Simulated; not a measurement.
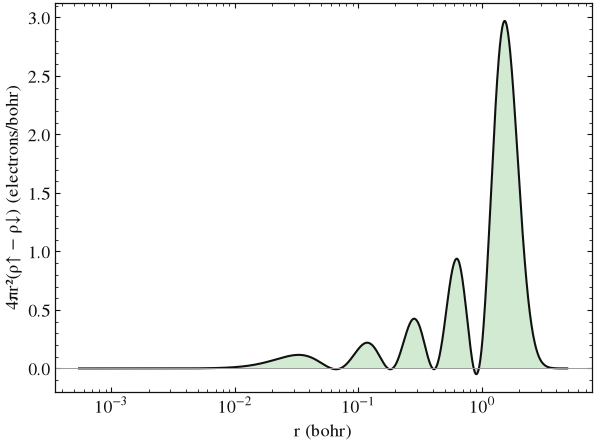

The U⁹⁺ ion; electrons: [Xe] 4f14 5d10 6s2 6p3 (high spin). Level of theory: non-relativistic Kohn-Sham, PBE, spin-polarised, spherical densities, point nucleus. Computed with the in-house radial solver.

```
Z 92
configuration [Hg] 6p3
relativity non-relativistic
functional pbe,pbe
spin polarised
nucleus point
```

The plot shows the radial spin density.

### What does the plot show?

The curve integrates to 3 unpaired electrons, held by 6p (+3). Its largest value, 2.97 electrons/bohr, lies near r = 1.5 bohr. Regions of the opposite sign hold 0.0031 electrons in all, from the polarisation of filled shells. At the nucleus the spin density is −2.25 bohr⁻³.

Timing: the run behind this needed 0.32 s (wall time) on one thread (processor not recorded).
